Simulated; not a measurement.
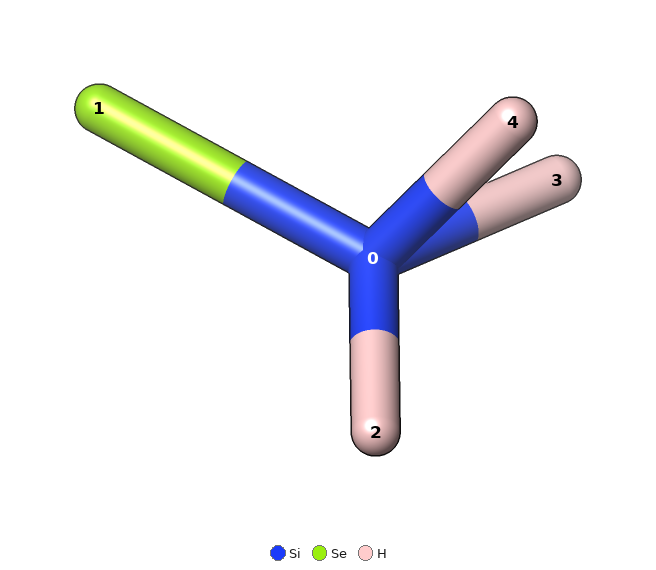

The picture shows the input geometry. Atoms are numbered from 0, in the order of the input.

The calculation was set up as follows.

```yaml
crystal:
  periodic: [false, false, false]
  atoms:
    - {symbol: Si, position_ang: [-0.191528, -0.617233, -0.069076]}
    - {symbol: Se, position_ang: [0.949954, 1.133272, -0.615727]}
    - {symbol: H, position_ang: [-1.111300, -0.600125, 1.080633]}
    - {symbol: H, position_ang: [-0.010151, -1.822486, -0.893082]}
    - {symbol: H, position_ang: [0.672401, -1.725514, 0.135232]}
basis:
  gaussian: {orbitals: def2-SVP}
total_charge: 1
hamiltonian: {xc: pbe, dispersion: d4}
relax: {f_tol: 0.03, max_steps: 250}
```

Command:

```sh
dft run in.yaml --threads 2 --pin off --events-out ev --progress --plain --max-ram 4352MiB
```

Output (its end):

```
mean field -73242.09699852 eV, -2691.5974194191 hartree, gradient 1.1e-5 eV, S^2 0.000000; 1 other end points of the search recorded, 0 dependent functions left out
the calculation of the forces begins
reference -73242.09702717 eV, -2691.5974204722 hartree; 25, 25 occupied and 40, 40 virtual orbitals, 716 factors
Total energy: -73242.17547694 eV, -2691.6003034480 hartree
Atom 0 at    -0.200992    -0.079958     0.176312 Å, force     0.005435     0.010203    -0.003138 eV/Å
Atom 1 at     1.047934     1.337310    -0.594475 Å, force     0.003857     0.001550    -0.000399 eV/Å
Atom 2 at    -1.325060    -0.705877     0.934255 Å, force    -0.010202    -0.007363     0.004652 eV/Å
Atom 3 at     0.079877    -2.314693    -0.358211 Å, force     0.005937    -0.002156     0.005797 eV/Å
Atom 4 at     0.707617    -1.868868    -0.519901 Å, force    -0.005027    -0.002234    -0.006911 eV/Å
Dipole moment:    -0.614121    -1.013358     0.344275 e Å
```

The run behind this (5 atoms in its input) needed 17 s of wall time on 2 threads of Arm Neoverse V1. The host was shared with other jobs. The program was a development build.
